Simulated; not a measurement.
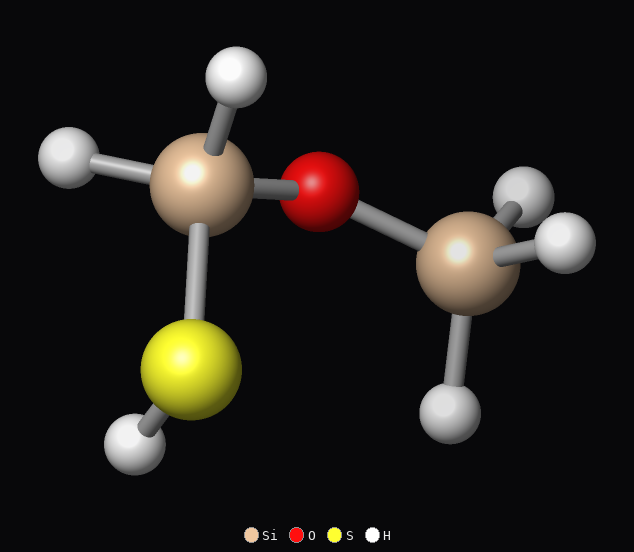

Starting geometry of the run.

Input file:

```yaml
crystal:
  periodic: [false, false, false]
  atoms:
    - {symbol: Si, position_ang: [0.433215, 1.658509, 0.282833]}
    - {symbol: O, position_ang: [-0.422011, 0.504451, -0.514402]}
    - {symbol: Si, position_ang: [-0.866324, -1.059215, -0.380671]}
    - {symbol: S, position_ang: [0.552218, -2.227611, 0.700097]}
    - {symbol: H, position_ang: [0.166684, 2.952311, -0.389677]}
    - {symbol: H, position_ang: [1.884897, 1.352998, 0.221810]}
    - {symbol: H, position_ang: [0.006570, 1.734176, 1.703709]}
    - {symbol: H, position_ang: [-2.113451, -1.177946, 0.410013]}
    - {symbol: H, position_ang: [-1.033944, -1.583426, -1.753910]}
    - {symbol: H, position_ang: [1.475047, -2.205447, -0.277000]}
basis:
  gaussian: {orbitals: "6-31G*"}
hamiltonian: {xc: {name: BLYP}, dispersion: d4}
md: {timestep: 1 fs, n_steps: 30, ensemble: nvt_nose_hoover, temperature: 700, initial_velocities: maxwell_boltzmann, seed: 802}
```

Command:

```sh
dft run in.yaml --threads 2 --pin off --events-out ev --progress --plain --max-ram 4352MiB
```

Output (its end):

```
mean field -28735.06179081 eV, -1055.9940434878 hartree, gradient 2.5e-5 eV, S^2 0.000000; 1 other end points of the search recorded, 0 dependent functions left out
the calculation of the forces begins
reference -28735.06217222 eV, -1055.9940575045 hartree; 29, 29 occupied and 55, 55 virtual orbitals, 1029 factors
md step    30: t =    30.00 fs  T =   492.8 K  F+E_penalty+E_count = -28735.57585557 eV  E_kin = 0.509560 eV  conserved = -28735.08194368 eV  (26 SCF iters, 3 dispersion substeps)
Total energy: -28735.57623699 eV, -1056.0129490361 hartree
Atom 0 at     0.434926     1.715370     0.293951 Å, force    -0.917388     0.273621     1.637686 eV/Å
Atom 1 at    -0.373311     0.513685    -0.561407 Å, force    -0.212928    -0.466619     0.090860 eV/Å
Atom 2 at    -0.916518    -1.082094    -0.388601 Å, force     0.753773     0.923158     0.604939 eV/Å
Atom 3 at     0.584502    -2.264437     0.711673 Å, force     0.304797    -0.181877    -1.064448 eV/Å
Atom 4 at     0.114794     3.025073    -0.329272 Å, force     0.205142     0.015009    -0.383687 eV/Å
Atom 5 at     1.869175     1.397006     0.424858 Å, force     0.356639     0.011960    -0.221577 eV/Å
Atom 6 at    -0.048882     1.994253     1.807930 Å, force     0.251614    -0.600810    -1.300888 eV/Å
Atom 7 at    -2.167522    -1.094892     0.381443 Å, force    -0.204310    -0.045928     0.506833 eV/Å
Atom 8 at    -1.264286    -1.641760    -1.684471 Å, force     0.189675    -0.217357    -0.744386 eV/Å
Atom 9 at     1.433582    -2.529092    -0.396504 Å, force    -0.727015     0.288843     0.874668 eV/Å
Dipole moment:     0.040315    -0.028965    -0.243940 e Å
```

The run converged.

Cost: the calculation behind this (10 atoms in its input) took 38 s (wall time) on 2 threads of Intel Xeon Platinum 8559C. The host was shared, and the program was a development build.
